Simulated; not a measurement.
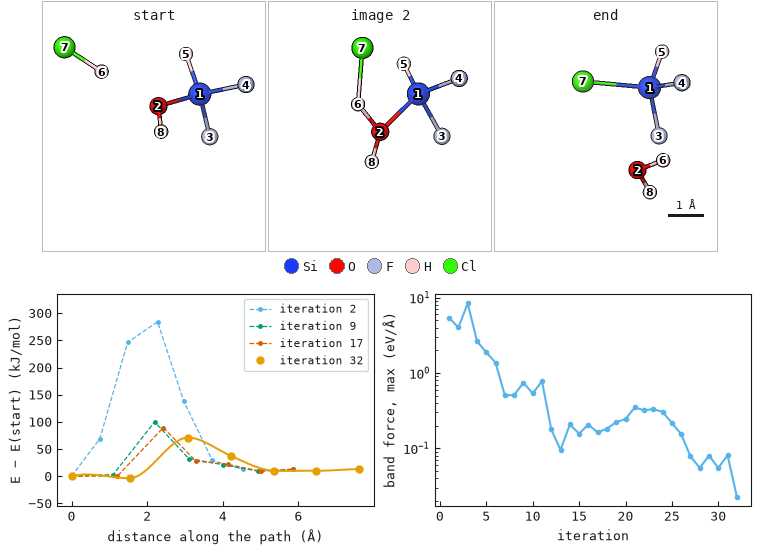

A search for the minimum-energy path of SiH3OClF2 by the nudged elastic band. Images are numbered from 0 (start) to 6 (end). The plot follows the band through its iterations. A ball-and-stick model, seen from a free direction.

Method: RKS PBE0-D4/def2-SVP. Set-up: 5 movable images; climbing image.

**Judge this run.**

The run is converged, with reservations. The band converged in 32 iterations. The largest component of the band force went from 5.4 to 0.023 eV/Å. The climbing image converged on the top of the path. Its curvatures weren't checked. The largest force component is 0.94 eV/Å at the start and 0.99 eV/Å at the end; unless such forces sit on atoms held in place, that end is no minimum, and the barrier measured from it can be far off. The first iteration put the highest image at 486.6 kJ/mol. Relative to the start the highest point is image 2 at +71.1 kJ/mol and the end lies at +13.0 kJ/mol, but the profile dips to −3.5 kJ/mol at image 1 on the way, so an end point isn't at the bottom of its valley along this path.

Time and hardware: a run of the calculation behind this (8 atoms in its input) took 4.7 min on 4 threads of Intel Xeon Platinum 8259CL. Command: `dft run in.yaml --threads 4 --pin off --events-out ev --progress --plain --max-ram 9574MiB`. The host was shared, so the time is rough. The program was a development build.
